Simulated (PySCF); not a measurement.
# Na2H2 ((NaH)2 ring): levels of theory compared

We compute a comparison of 6 runs (M06-2X/ccECP-cc-pVDZ, PBE/ccECP-cc-pVDZ, CCSDT/ccECP-cc-pVDZ, QCISD(T)/ccECP-cc-pVDZ, CISD/ccECP-cc-pVDZ, FCI/ccECP-cc-pVDZ) of Na2H2 ((NaH)2 ring). 

The results are computed with PySCF 2.14.0.

2 further runs of the same task are left out: 2 set aside as unsound or not needed.

## (1) The structure to begin with

Na2H2 has 4 atoms, charge 0, and is taken as a singlet. The shape comes from GFN2-xTB, which is rough for such elements, and wasn't checked as a minimum.

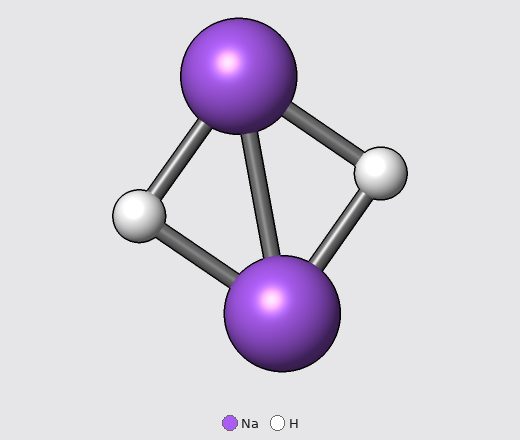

Viewed from a chosen angle; sodium purple, hydrogen white.

## (2) A single-point energy at M06-2X/ccECP-cc-pVDZ (core potential) (run 1)

Input file input.py:

```python
# (NaH)2 ring
from pyscf import gto, dft

system = gto.M(
    atom='Na 1.038550 0.596610 -0.593610; H -0.598950 1.214560 0.157280; Na -1.036820 -0.602620 0.597030; H 0.597210 -1.208550 -0.160710',
    ecp={'Na': 'ccecp', 'H': 'ccecp'},
    verbose=3,
    max_memory=1860,
    charge=0,
    basis='ccecp-cc-pvdz',
)

mf = dft.RKS(system, xc='m06-2x')
mf.conv_tol = 1e-10
mf.grids.level = 5
mf.kernel()
if not mf.converged:
    mf = mf.newton().run(mf.mo_coeff, mf.mo_occ)

energy = mf.e_tot
print('E(%s) = %.9f' % ('M06-2X', energy))
```

On the command line:

```console
OMP_NUM_THREADS=1 python input.py
```

Output:

```text
converged SCF energy = -1.5480162553084
E(M06-2X) = -1.548016255
```

It took 4.2 s on 1 thread of Arm Neoverse V2, shared host; peak memory 0.23 GiB.

## (3) A single-point energy at PBE/ccECP-cc-pVDZ (core potential) (run 2)

Input file mol.xyz:

```xyz
4

Na     1.038550     0.596610    -0.593610
H     -0.598950     1.214560     0.157280
Na    -1.036820    -0.602620     0.597030
H      0.597210    -1.208550    -0.160710
```

Input file job.py:

```python
# (NaH)2 ring
from pyscf import gto, dft

mol = gto.M(
    atom='mol.xyz',
    spin=0,
    ecp={'Na': 'ccecp', 'H': 'ccecp'},
    max_memory=1860,
    verbose=4,
    basis='ccecp-cc-pvdz',
)

mf = dft.RKS(mol)
mf.xc = 'pbe'
mf.conv_tol = 1e-10
mf.grids.level = 5
mf.kernel()
if not mf.converged:
    mf = mf.newton().run(mf.mo_coeff, mf.mo_occ)

etot = mf.e_tot
print('E(%s) = %.9f' % ('PBE', etot))
```

On the command line:

```console
OMP_NUM_THREADS=1 python job.py
```

Output:

```text
PySCF version 2.14.0

[... 71 lines left out ...]
converged SCF energy = -1.55220719518825
E(PBE) = -1.552207195
```

Wall time 2.9 s (1 thread of Arm Neoverse V2, shared host); peak memory 0.21 GiB.

Runs 3 to 5 aren't shown in full; the table further down has their settings and results.

## (4) The energy at FCI/ccECP-cc-pVDZ (core potential) (run 6)

Input file input.xyz:

```xyz
4
H2Na2
Na     1.038550     0.596610    -0.593610
H     -0.598950     1.214560     0.157280
Na    -1.036820    -0.602620     0.597030
H      0.597210    -1.208550    -0.160710
```

Input file job.py:

```python
from pyscf import gto, mcscf
from pyscf import fci

mol = gto.M(
    atom='input.xyz',
    max_memory=1860,
    basis='ccecp-cc-pvdz',
    ecp={'Na': 'ccecp', 'H': 'ccecp'},
    spin=0,
    verbose=4,
)

mf = mol.RHF()
mf.conv_tol = 1e-10
mf.kernel()
if not mf.converged:
    mf = mf.newton().run(mf.mo_coeff, mf.mo_occ)

cas = mcscf.CASCI(mf, mf.mo_coeff.shape[-1] - 0, (mol.nelec[0] - 0, mol.nelec[1] - 0))  # full CI above the frozen core
cas.fcisolver = fci.direct_spin0.FCI(mol)  # even spin states alone
cas.kernel()
print('<S^2> = %.4f' % cas.fcisolver.spin_square(cas.ci, cas.ncas, cas.nelecas)[0])
e_final = cas.e_tot
print('Final energy', e_final)
```

On the command line:

```console
OMP_NUM_THREADS=1 python job.py
```

Output:

```text
PySCF version 2.14.0

[... 52 lines left out ...]
converged SCF energy = -1.4810765375584
[... 5 lines left out ...]
sorting_mo_energy = False
[... 16 lines left out ...]
CASCI converged
[... 2 lines left out ...]
Final energy -1.541944977041965
```

Wall time 3.8 min (1 thread of Arm Neoverse V2, shared host); peak memory 0.21 GiB.

## (5) Overview of the runs

```
run                                    level  integration grid  frozen core orbitals  energy (Eh)  dipole moment (D) of the reference  HOMO energy (eV)  LUMO energy (eV)  wall time
  1    M06-2X/ccECP-cc-pVDZ (core potential)                 5                     –    -1.548016                                0.04             -6.04              0.15      4.2 s
  2       PBE/ccECP-cc-pVDZ (core potential)                 5                     –    -1.552207                                0.04             -3.97             -0.78      2.9 s
  3     CCSDT/ccECP-cc-pVDZ (core potential)                 –                     0    -1.541939                                0.04             -7.76              1.08      3.9 s
  4  QCISD(T)/ccECP-cc-pVDZ (core potential)                 –                     0    -1.541834                                0.04             -7.76              1.08      1.4 s
  5      CISD/ccECP-cc-pVDZ (core potential)                 –                     0    -1.540372                                0.04             -7.76              1.08      1.2 s
  6       FCI/ccECP-cc-pVDZ (core potential)                 –                     0    -1.541945                                0.04             -7.76              1.08    3.8 min
```

## (6) Summary of results

| quantity | value |
| --- | --- |
| run 6: total energy | -1.54194 Eh |
| run 6: dipole moment (Hartree–Fock density) | 0.04 D |
| run 6: HOMO energy (Hartree–Fock orbitals) | -7.76 eV |
| run 6: LUMO energy (Hartree–Fock orbitals) | 1.08 eV |
| run 6: HOMO–LUMO gap (Hartree–Fock orbitals) | 8.84 eV |
| run 6: correlation energy | -60.9 mEh |

In words: Against full CI in this basis: CCSDT +0.0 mEh; QCISD(T) +0.1 mEh; CISD +1.6 mEh. Totals of different functionals can't be ranked against each other. All runs together took 4 min, the longest 3.8 min.
